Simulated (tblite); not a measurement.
**Geometry relaxation, with input and output: C₅H₂F₃O₃**

The run: geometry relaxation of C₅H₂F₃O₃, multiplicity 2, SMILES O=C1[CH]C=C(OC(F)(F)F)O1. Method and program: GFN2-xTB geometry optimisation, gas phase (tblite 0.8.0).

It belongs to a series of runs on one base structure; here: H removed from sp3 C.

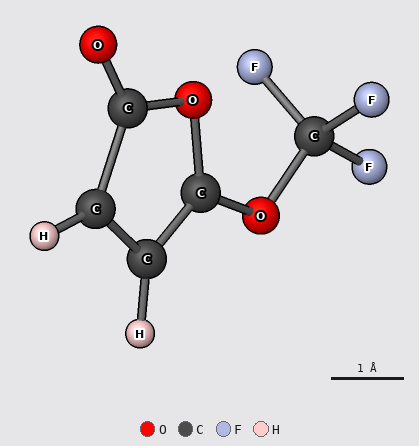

Figure 1. The input geometry (ball-and-stick view, seen at a tilt). Bond lengths as drawn: C–C 1.33 to 1.47 Å, C–F 1.34 to 1.36 Å, C–H 1.06 to 1.07 Å and C–O 1.23 to 1.42 Å.

The input
```
{"job": {"kind": "relax", "xc": "GFN2-xTB", "basis": "xTB"}, "charge": 0, "multiplicity": 2}
O      2.269100     1.059500     1.851900
C      1.573300     0.437200     1.057600
C      1.994500    -0.792900     0.372000
C      0.905800    -1.192900    -0.454700
C     -0.048200    -0.297000    -0.232100
O     -1.266900    -0.367300    -0.873700
C     -2.152200     0.686600    -0.532400
F     -3.300700     0.509700    -1.205100
F     -1.637300     1.880100    -0.873600
F     -2.440400     0.665600     0.794700
O      0.290400     0.725200     0.668100
H      2.943400    -1.254000     0.491800
H      0.864900    -2.059300    -1.082200
```

The first line tells a small driver script what to run in tblite; the rest is the geometry in Å.

Run on 1 CPU thread, shared host.

Run as:
```bash
OMP_NUM_THREADS=1 python <driver script> task.json out
```

The program's output
```
step      E/eV     max force
  0   -1036.20230    3.232
  1   -1036.54101    1.914
  2   -1036.61851    1.209
  3   -1036.64401    0.535
  4   -1036.65925    0.389
  5   -1036.67418    0.270
  6   -1036.68199    0.283
  7   -1036.68942    0.199
  8   -1036.69214    0.097
  9   -1036.69348    0.083
 10   -1036.69406    0.081
 11   -1036.69442    0.071
 12   -1036.69471    0.062
 13   -1036.69497    0.050
 14   -1036.69518    0.036
 15   -1036.69531    0.029
 16   -1036.69538    0.026
 17   -1036.69541    0.018
 18   -1036.69543    0.012
 19   -1036.69544    0.009
```

Trajectory as extended XYZ (Å, eV, eV/Å), 17 of the 20 frames kept, from step=0 to step=19
```
13
Properties=species:S:1:pos:R:3:forces:R:3 step=0 energy=-1036.20230
O     2.2691    1.0595    1.8519   -1.4290  -0.2010  -0.8810
C     1.5733    0.4372    1.0576    2.1390  -0.6690   0.6950
C     1.9945   -0.7929    0.3720   -1.4670   0.3120  -0.6040
C     0.9058   -1.1929   -0.4547    2.9540  -0.9460   0.9070
C    -0.0482   -0.2970   -0.2321   -2.0320   2.2120   0.5230
O    -1.2669   -0.3673   -0.8737   -0.7290   2.2640   1.3440
C    -2.1522    0.6866   -0.5324    0.4240  -1.0160  -0.1870
F    -3.3007    0.5097   -1.2051    1.0150   0.1500   0.5630
F    -1.6373    1.8801   -0.8736   -0.5320  -0.8820   0.4340
F    -2.4404    0.6656    0.7947    0.2910   0.2200  -1.3560
O     0.2904    0.7252    0.6681   -0.7880  -1.4230  -1.4280
H     2.9434   -1.2540    0.4918    0.2410  -0.0970   0.0330
H     0.8649   -2.0593   -1.0822   -0.0890   0.0740  -0.0430
13
Properties=species:S:1:pos:R:3:forces:R:3 step=1 energy=-1036.54101
O     2.2487    1.0566    1.8393   -0.0260   1.0310   0.7150
C     1.6039    0.4277    1.0676   -0.0050  -1.5900  -1.0660
C     1.9735   -0.7885    0.3634    0.9770  -0.2720   0.1990
C     0.9480   -1.2064   -0.4418   -0.8380   0.7290   0.3020
C    -0.0773   -0.2653   -0.2247    0.9770  -0.3430   0.0940
O    -1.2774   -0.3350   -0.8545   -0.4610   0.9340   0.4990
C    -2.1462    0.6721   -0.5351    0.1530  -0.2070   0.0190
F    -3.2862    0.5119   -1.1970    0.4310  -0.0400   0.1610
F    -1.6449    1.8675   -0.8674   -0.3070  -0.3080   0.2470
F    -2.4363    0.6687    0.7753    0.0780   0.1930  -0.5430
O     0.2792    0.7049    0.6477   -0.5880  -0.3770  -0.5630
H     2.9469   -1.2554    0.4922   -0.4320   0.2250  -0.0610
H     0.8636   -2.0583   -1.0828    0.0420   0.0260  -0.0050
13
Properties=species:S:1:pos:R:3:forces:R:3 step=2 energy=-1036.61851
O     2.2435    1.0704    1.8464   -0.9940  -0.2200  -0.6520
C     1.6110    0.4031    1.0549    0.6480   0.3010   0.5900
C     1.9823   -0.7912    0.3641    0.5410  -0.2480   0.0440
C     0.9463   -1.1994   -0.4344   -0.7140   0.0160  -0.2020
C    -0.0704   -0.2627   -0.2216    0.2620  -0.3500  -0.2150
O    -1.2863   -0.3142   -0.8429    0.4120  -0.1310   0.1340
C    -2.1426    0.6657   -0.5354   -0.0420   0.3120   0.1590
F    -3.2767    0.5118   -1.1929    0.0460  -0.1490  -0.0950
F    -1.6510    1.8602   -0.8624   -0.1430   0.1450   0.1080
F    -2.4342    0.6722    0.7631   -0.0910   0.1910   0.0630
O     0.2682    0.6948    0.6349    0.0240  -0.1220  -0.0840
H     2.9416   -1.2525    0.4915   -0.0050  -0.0030  -0.0230
H     0.8639   -2.0577   -1.0830    0.0550   0.2580   0.1740
13
Properties=species:S:1:pos:R:3:forces:R:3 step=4 energy=-1036.65925
O     2.2190    1.0775    1.8393   -0.2760   0.2670   0.0600
C     1.6250    0.3943    1.0575   -0.1020  -0.0990  -0.1060
C     1.9910   -0.7975    0.3623   -0.0540  -0.1400  -0.1230
C     0.9343   -1.1988   -0.4350    0.2340  -0.1370   0.0660
C    -0.0644   -0.2685   -0.2260   -0.0430   0.0880   0.0170
O    -1.2771   -0.3124   -0.8361   -0.0130  -0.0220  -0.0110
C    -2.1417    0.6725   -0.5308    0.0610   0.0540   0.0590
F    -3.2724    0.5067   -1.1950    0.0930  -0.1420  -0.0650
F    -1.6571    1.8642   -0.8578   -0.0820   0.2280   0.0530
F    -2.4371    0.6796    0.7630   -0.1120   0.1610   0.1470
O     0.2665    0.6879    0.6288    0.1190  -0.1130  -0.0350
H     2.9445   -1.2545    0.4908    0.1790  -0.1470  -0.0380
H     0.8652   -2.0504   -1.0786   -0.0040   0.0020  -0.0240
13
Properties=species:S:1:pos:R:3:forces:R:3 step=5 energy=-1036.67418
O     2.1979    1.0901    1.8380   -0.1660   0.0600  -0.0290
C     1.6294    0.3854    1.0548   -0.1700   0.1440   0.0070
C     1.9935   -0.8049    0.3575    0.1980  -0.0540   0.0900
C     0.9354   -1.2026   -0.4331    0.1460  -0.0620   0.0230
C    -0.0626   -0.2687   -0.2278    0.0560  -0.0620   0.0000
O    -1.2727   -0.3117   -0.8325   -0.2340   0.1340  -0.0210
C    -2.1393    0.6775   -0.5266    0.0100  -0.0330   0.0070
F    -3.2672    0.4997   -1.1979    0.1550  -0.0960   0.0010
F    -1.6630    1.8730   -0.8537   -0.0690   0.1240   0.0520
F    -2.4419    0.6884    0.7670   -0.0640   0.1210   0.0430
O     0.2689    0.6806    0.6242    0.1050   0.0170   0.0500
H     2.9515   -1.2600    0.4893    0.0520  -0.1130  -0.0720
H     0.8658   -2.0464   -1.0769   -0.0190  -0.1820  -0.1510
13
Properties=species:S:1:pos:R:3:forces:R:3 step=6 energy=-1036.68199
O     2.1826    1.0987    1.8368   -0.0550  -0.0190  -0.0320
C     1.6293    0.3821    1.0531   -0.1840   0.2120   0.0380
C     1.9977   -0.8094    0.3564    0.2150   0.0100   0.1540
C     0.9380   -1.2060   -0.4318    0.0940  -0.0480  -0.0200
C    -0.0608   -0.2708   -0.2296    0.0700  -0.0820   0.0140
O    -1.2729   -0.3095   -0.8305   -0.1900   0.1600   0.0100
C    -2.1380    0.6806   -0.5238   -0.0120  -0.0140   0.0110
F    -3.2617    0.4939   -1.1998    0.1200  -0.0590   0.0150
F    -1.6676    1.8803   -0.8503   -0.0650   0.0400   0.0550
F    -2.4459    0.6958    0.7702   -0.0320   0.0920  -0.0260
O     0.2720    0.6771    0.6227    0.0500  -0.0010   0.0100
H     2.9571   -1.2654    0.4872   -0.0010  -0.0850  -0.0740
H     0.8658   -2.0469   -1.0783   -0.0090  -0.2060  -0.1560
13
Properties=species:S:1:pos:R:3:forces:R:3 step=7 energy=-1036.68942
O     2.1656    1.1081    1.8356    0.0620  -0.0490   0.0010
C     1.6253    0.3821    1.0514   -0.1140   0.1600   0.0340
C     2.0046   -0.8134    0.3580    0.0690   0.0620   0.1190
C     0.9431   -1.2111   -0.4312    0.0460  -0.0120  -0.0360
C    -0.0581   -0.2746   -0.2315    0.0740  -0.1270  -0.0070
O    -1.2750   -0.3050   -0.8281   -0.0220   0.1210   0.0590
C    -2.1371    0.6846   -0.5201   -0.0260   0.0250   0.0160
F    -3.2541    0.4865   -1.2018    0.0270  -0.0130   0.0090
F    -1.6740    1.8890   -0.8455   -0.0520  -0.0220   0.0460
F    -2.4509    0.7056    0.7733   -0.0090   0.0550  -0.0590
O     0.2765    0.6730    0.6211   -0.0390  -0.0160  -0.0410
H     2.9639   -1.2733    0.4837   -0.0370  -0.0370  -0.0520
H     0.8658   -2.0511   -1.0825    0.0220  -0.1460  -0.0890
13
Properties=species:S:1:pos:R:3:forces:R:3 step=8 energy=-1036.69214
O     2.1609    1.1109    1.8356    0.0830  -0.0200   0.0290
C     1.6214    0.3848    1.0510   -0.0440   0.0590   0.0060
C     2.0073   -0.8135    0.3604   -0.0070   0.0550   0.0640
C     0.9465   -1.2135   -0.4315    0.0260  -0.0420  -0.0580
C    -0.0562   -0.2782   -0.2324    0.0380  -0.0850  -0.0050
O    -1.2759   -0.3017   -0.8264    0.0650   0.0490   0.0530
C    -2.1372    0.6866   -0.5185   -0.0140   0.0370   0.0180
F    -3.2510    0.4835   -1.2025   -0.0210   0.0010  -0.0030
F    -1.6771    1.8921   -0.8431   -0.0390  -0.0080   0.0290
F    -2.4530    0.7102    0.7737   -0.0160   0.0390  -0.0320
O     0.2776    0.6715    0.6201   -0.0650  -0.0270  -0.0590
H     2.9662   -1.2771    0.4815   -0.0550   0.0000  -0.0300
H     0.8662   -2.0552   -1.0857    0.0490  -0.0580  -0.0110
13
Properties=species:S:1:pos:R:3:forces:R:3 step=10 energy=-1036.69406
O     2.1624    1.1111    1.8366    0.0210   0.0020   0.0090
C     1.6175    0.3891    1.0514    0.0300  -0.0370  -0.0070
C     2.0072   -0.8114    0.3636   -0.0330   0.0050  -0.0140
C     0.9504   -1.2162   -0.4336    0.0040  -0.0340  -0.0290
C    -0.0538   -0.2835   -0.2331   -0.0180   0.0020  -0.0040
O    -1.2743   -0.2984   -0.8240    0.0280  -0.0220  -0.0050
C    -2.1378    0.6888   -0.5171    0.0060   0.0110   0.0050
F    -3.2504    0.4821   -1.2029   -0.0100   0.0010   0.0000
F    -1.6803    1.8941   -0.8409   -0.0200   0.0340   0.0010
F    -2.4551    0.7142    0.7733   -0.0290   0.0220   0.0170
O     0.2759    0.6700    0.6176   -0.0090  -0.0140  -0.0140
H     2.9648   -1.2789    0.4792   -0.0410   0.0280   0.0010
H     0.8690   -2.0604   -1.0879    0.0710   0.0020   0.0390
13
Properties=species:S:1:pos:R:3:forces:R:3 step=11 energy=-1036.69442
O     2.1634    1.1109    1.8370   -0.0060  -0.0100  -0.0130
C     1.6176    0.3893    1.0515    0.0290  -0.0260   0.0030
C     2.0064   -0.8108    0.3641   -0.0300  -0.0120  -0.0310
C     0.9512   -1.2173   -0.4347   -0.0050   0.0130   0.0120
C    -0.0534   -0.2849   -0.2333   -0.0120   0.0080  -0.0060
O    -1.2733   -0.2980   -0.8235   -0.0230  -0.0130  -0.0200
C    -2.1378    0.6895   -0.5168    0.0040   0.0010   0.0010
F    -3.2506    0.4819   -1.2029    0.0080   0.0000   0.0060
F    -1.6815    1.8951   -0.8404   -0.0150   0.0280  -0.0030
F    -2.4562    0.7156    0.7734   -0.0220   0.0140   0.0130
O     0.2751    0.6693    0.6165    0.0190  -0.0050   0.0080
H     2.9632   -1.2784    0.4787   -0.0120   0.0200   0.0090
H     0.8714   -2.0616   -1.0874    0.0660  -0.0180   0.0200
13
Properties=species:S:1:pos:R:3:forces:R:3 step=12 energy=-1036.69471
O     2.1638    1.1107    1.8370   -0.0070  -0.0110  -0.0140
C     1.6182    0.3889    1.0517    0.0030  -0.0160  -0.0030
C     2.0053   -0.8107    0.3638    0.0170  -0.0140  -0.0110
C     0.9515   -1.2177   -0.4351   -0.0210   0.0010   0.0010
C    -0.0532   -0.2859   -0.2336   -0.0260   0.0260  -0.0050
O    -1.2730   -0.2978   -0.8234   -0.0450   0.0030  -0.0180
C    -2.1377    0.6901   -0.5164   -0.0030  -0.0010  -0.0010
F    -3.2504    0.4817   -1.2029    0.0140   0.0000   0.0070
F    -1.6827    1.8964   -0.8400   -0.0110   0.0130  -0.0030
F    -2.4574    0.7169    0.7737   -0.0110   0.0060   0.0030
O     0.2748    0.6685    0.6158    0.0280   0.0020   0.0200
H     2.9619   -1.2778    0.4785    0.0040   0.0100   0.0100
H     0.8744   -2.0628   -1.0868    0.0570  -0.0190   0.0140
13
Properties=species:S:1:pos:R:3:forces:R:3 step=13 energy=-1036.69497
O     2.1638    1.1105    1.8367   -0.0050  -0.0160  -0.0150
C     1.6188    0.3881    1.0516   -0.0160   0.0020  -0.0030
C     2.0047   -0.8108    0.3633    0.0270  -0.0130  -0.0040
C     0.9515   -1.2183   -0.4356   -0.0230   0.0120   0.0090
C    -0.0535   -0.2864   -0.2341   -0.0140   0.0190  -0.0050
O    -1.2733   -0.2976   -0.8235   -0.0460   0.0200  -0.0050
C    -2.1377    0.6908   -0.5160   -0.0130   0.0020  -0.0020
F    -3.2500    0.4814   -1.2027    0.0050   0.0020   0.0030
F    -1.6843    1.8980   -0.8395   -0.0040  -0.0040  -0.0020
F    -2.4589    0.7185    0.7740    0.0020  -0.0010  -0.0070
O     0.2751    0.6677    0.6154    0.0190   0.0050   0.0200
H     2.9609   -1.2771    0.4785    0.0260  -0.0050   0.0100
H     0.8785   -2.0644   -1.0859    0.0420  -0.0240   0.0020
13
Properties=species:S:1:pos:R:3:forces:R:3 step=14 energy=-1036.69518
O     2.1638    1.1101    1.8363    0.0020  -0.0130  -0.0080
C     1.6190    0.3874    1.0514   -0.0240   0.0070  -0.0080
C     2.0045   -0.8112    0.3628    0.0290  -0.0080   0.0040
C     0.9512   -1.2186   -0.4358   -0.0150   0.0040   0.0040
C    -0.0540   -0.2865   -0.2346   -0.0060   0.0110  -0.0040
O    -1.2743   -0.2970   -0.8236   -0.0230   0.0250   0.0080
C    -2.1380    0.6915   -0.5156   -0.0200   0.0070  -0.0020
F    -3.2497    0.4812   -1.2026   -0.0120   0.0050  -0.0040
F    -1.6856    1.8993   -0.8392    0.0010  -0.0120  -0.0010
F    -2.4601    0.7198    0.7742    0.0090  -0.0060  -0.0080
O     0.2755    0.6672    0.6154    0.0010   0.0060   0.0110
H     2.9607   -1.2767    0.4786    0.0330  -0.0120   0.0070
H     0.8826   -2.0661   -1.0851    0.0250  -0.0140   0.0010
13
Properties=species:S:1:pos:R:3:forces:R:3 step=15 energy=-1036.69531
O     2.1639    1.1095    1.8359    0.0040  -0.0090  -0.0030
C     1.6187    0.3870    1.0512   -0.0160   0.0040  -0.0080
C     2.0046   -0.8115    0.3625    0.0150  -0.0030   0.0040
C     0.9508   -1.2188   -0.4359    0.0000   0.0000   0.0040
C    -0.0545   -0.2863   -0.2350    0.0040   0.0010  -0.0020
O    -1.2753   -0.2963   -0.8236    0.0000   0.0180   0.0120
C    -2.1385    0.6921   -0.5154   -0.0190   0.0080  -0.0020
F    -3.2498    0.4812   -1.2026   -0.0240   0.0080  -0.0070
F    -1.6865    1.9000   -0.8390    0.0030  -0.0090  -0.0020
F    -2.4608    0.7206    0.7743    0.0080  -0.0060  -0.0030
O     0.2759    0.6669    0.6157   -0.0110   0.0020   0.0010
H     2.9611   -1.2766    0.4788    0.0260  -0.0120   0.0040
H     0.8859   -2.0674   -1.0845    0.0100  -0.0020   0.0030
13
Properties=species:S:1:pos:R:3:forces:R:3 step=17 energy=-1036.69541
O     2.1643    1.1086    1.8355   -0.0010   0.0000   0.0010
C     1.6180    0.3869    1.0507    0.0050  -0.0040  -0.0020
C     2.0052   -0.8118    0.3623    0.0000   0.0010   0.0020
C     0.9508   -1.2189   -0.4358    0.0120  -0.0030   0.0030
C    -0.0547   -0.2861   -0.2353    0.0050  -0.0050   0.0000
O    -1.2760   -0.2952   -0.8232    0.0080  -0.0030   0.0010
C    -2.1397    0.6928   -0.5155   -0.0060   0.0020  -0.0020
F    -3.2510    0.4817   -1.2028   -0.0150   0.0100   0.0000
F    -1.6869    1.9001   -0.8391   -0.0030   0.0020  -0.0040
F    -2.4609    0.7207    0.7742   -0.0030  -0.0010   0.0020
O     0.2757    0.6669    0.6159   -0.0040  -0.0040  -0.0040
H     2.9623   -1.2769    0.4792    0.0030  -0.0010   0.0000
H     0.8886   -2.0684   -1.0838   -0.0020   0.0070   0.0040
13
Properties=species:S:1:pos:R:3:forces:R:3 step=18 energy=-1036.69543
O     2.1644    1.1084    1.8355   -0.0020   0.0020   0.0010
C     1.6179    0.3869    1.0506    0.0070  -0.0020   0.0010
C     2.0054   -0.8118    0.3624    0.0010   0.0000   0.0010
C     0.9510   -1.2189   -0.4357    0.0080  -0.0010   0.0020
C    -0.0546   -0.2862   -0.2354    0.0010  -0.0040   0.0000
O    -1.2760   -0.2951   -0.8232    0.0010  -0.0050  -0.0040
C    -2.1401    0.6929   -0.5156   -0.0010  -0.0010  -0.0020
F    -3.2516    0.4820   -1.2029   -0.0070   0.0090   0.0040
F    -1.6870    1.9001   -0.8393   -0.0050   0.0030  -0.0030
F    -2.4610    0.7207    0.7743   -0.0050   0.0000   0.0000
O     0.2755    0.6669    0.6159    0.0030  -0.0040  -0.0020
H     2.9626   -1.2770    0.4793   -0.0010   0.0010   0.0000
H     0.8889   -2.0684   -1.0836   -0.0020   0.0040   0.0020
13
Properties=species:S:1:pos:R:3:forces:R:3 step=19 energy=-1036.69544
O     2.1644    1.1084    1.8354   -0.0010   0.0030   0.0020
C     1.6181    0.3868    1.0505    0.0050   0.0000   0.0030
C     2.0056   -0.8118    0.3625    0.0030   0.0000   0.0010
C     0.9513   -1.2190   -0.4356    0.0020   0.0000   0.0000
C    -0.0545   -0.2863   -0.2354   -0.0010  -0.0030   0.0000
O    -1.2760   -0.2951   -0.8232   -0.0040  -0.0040  -0.0050
C    -2.1403    0.6930   -0.5157    0.0020  -0.0020  -0.0010
F    -3.2520    0.4823   -1.2028   -0.0010   0.0070   0.0050
F    -1.6872    1.9002   -0.8394   -0.0050   0.0010  -0.0030
F    -2.4611    0.7207    0.7743   -0.0040   0.0000  -0.0020
O     0.2755    0.6667    0.6158    0.0060  -0.0030   0.0000
H     2.9628   -1.2771    0.4793   -0.0010   0.0010   0.0010
H     0.8890   -2.0683   -1.0835   -0.0010   0.0000  -0.0010
```

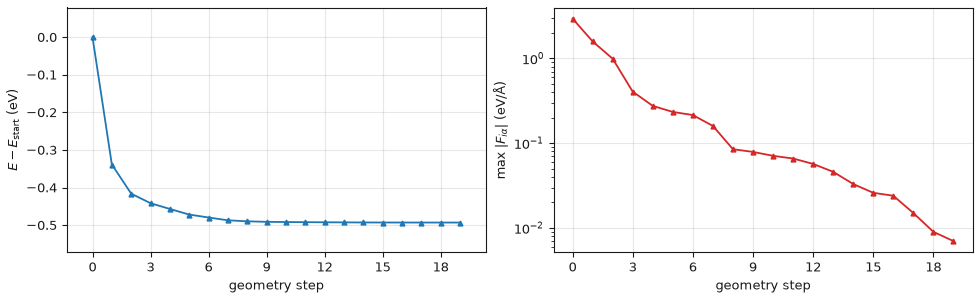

Figure 2. Progress of the relaxation, step by step (steps are counted from 0).

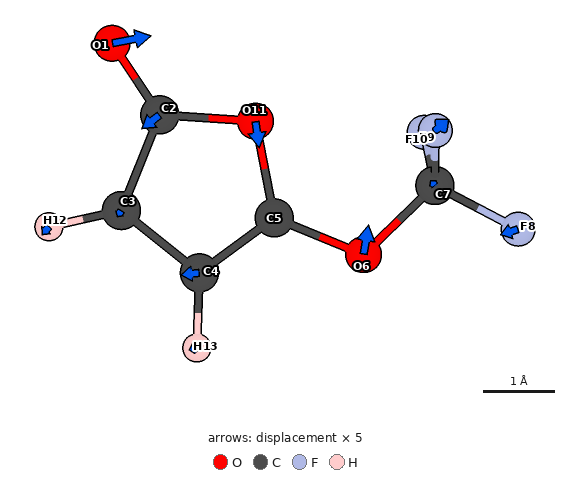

Figure 3. The starting structure with the displacements as blue arrows, magnified 5 times (ball-and-stick view, seen on its broad side). The two geometries are laid on each other by the best rigid fit. Over 19 geometry steps the energy falls by 0.493 eV. The largest force component goes from 3 to 0.007 eV/Å. The atom that moves furthest after the best rigid fit is O1 (0.12 Å). Largest moves by element: O 0.12 Å, C 0.07 Å, F 0.06 Å, H 0.03 Å. Among the contacts that change: C5–O11 1.404 → 1.320 Å, O6–C7 1.418 → 1.348 Å, C2–O11 1.371 → 1.439 Å, C4–C5 1.328 → 1.386 Å. Among the angles that change: O1–C2–C3 124.4° → 133.9°, O1–C2–O11 127.5° → 120.4°, C5–O6–C7 113.7° → 118.3°. (Atoms are counted from 1 in the order of the input.)

Summary

| quantity | value |
| --- | --- |
| outcome | converged |
| total energy | −1036.6954 eV |
| peak memory | 0.18 GiB |

Run time: the GFN2-xTB geometry optimisation behind this (13 atoms in its input) took 0.26 s on one thread of Intel Xeon at 2.5 GHz. The machine was shared with other jobs, which can slow a run.
